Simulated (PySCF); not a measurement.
# C3H7AlO: the cost of one run

Programs: PySCF 2.14.0, with density-fitted response routines of our own. Each step states its level of theory. These are calculated values for one molecule in the gas phase, unless marked as measured. Atoms count from 0, in the outputs and in this text.

## (1) The starting structure

12 atoms, charge 0, multiplicity 1; geometry from: GFN2-xTB. The atoms were then displaced at random by about 0.01 Å, so the start is not that level's minimum.

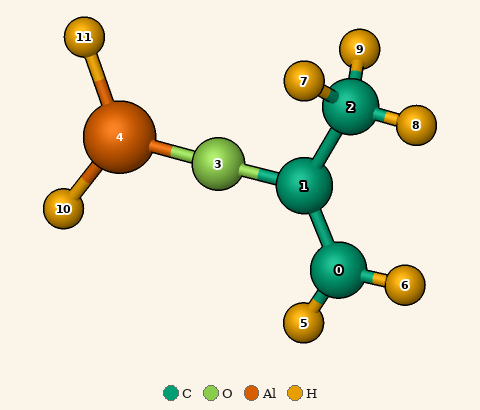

The starting geometry (carbon teal, oxygen green, aluminium orange, hydrogen amber), atoms numbered.

## (2) Optimising the geometry at PBE0-D3(BJ)/def2-SVP

What the job is given:

```
{"job": {"xc": "PBE0", "basis": "def2-SVP", "d3": "d3bj", "grid": 1, "shake": 0.01, "kind": "geom"}, "charge": 0, "multiplicity": 1}
C     -1.142560    -1.350850    -0.727460
C     -0.528010    -0.212310    -0.427830
C     -1.207920     1.098850    -0.137810
O      0.867220    -0.162530    -0.359580
Al     2.471640    -0.076220    -0.275450
H     -0.629610    -2.230010    -0.936710
H     -2.225190    -1.357410    -0.786150
H     -0.825150     1.860380    -0.840120
H     -2.268630     1.014680    -0.178680
H     -0.915940     1.428550     0.882270
H      3.319100    -1.315340    -0.530890
H      3.124740     1.273950     0.103710
```

Launch:

```
> OMP_NUM_THREADS=1 python probes_run.py task.json out
```

This one command runs all jobs of the session in turn.

Q: Estimate the wall time and peak memory of this first job on 1 thread of Arm Neoverse V1, shared host.

About 86 s, with a peak of 0.45 GiB.
